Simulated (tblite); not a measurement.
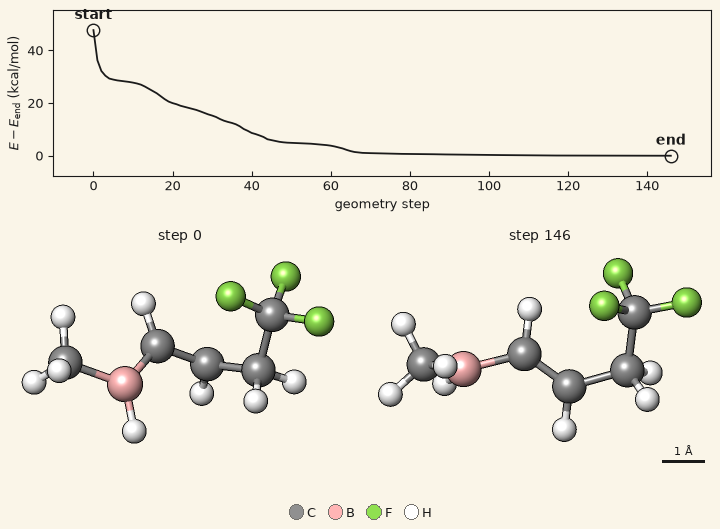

First and last geometry of a relaxation of C5H8BF3 (charge +1, multiplicity 2), with the history of the run. A ball-and-stick model, seen at a tilt.

These are results of GFN2-xTB geometry optimisation, gas phase in tblite, not measurements. 

Question: Read the history and describe the run.

Answer: It converged. The largest move after the best rigid fit is that of an H atom, 2.43 Å. Largest moves by element: H 2.43 Å, B 0.98 Å, C 0.84 Å, F 0.69 Å. Among the contacts that change: C–C 1.466 → 1.351 Å, B–C 1.613 → 1.538 Å, C–F 1.372 → 1.323 Å, C–H 1.132 → 1.095 Å. Bond angles that change, for instance: C–B–C 116.8° → 131.4°, C–C–C 117.3° → 126.7°, B–C–H 107.6° → 115.6°. Among other motions, groups turn about B–C by about 100°, B–C by about 75°. Over 146 geometry steps the energy falls by 47.7 kcal/mol. The run took 0.61 s on 1 thread of AMD EPYC 9R45 96-Core Processor (shared host).
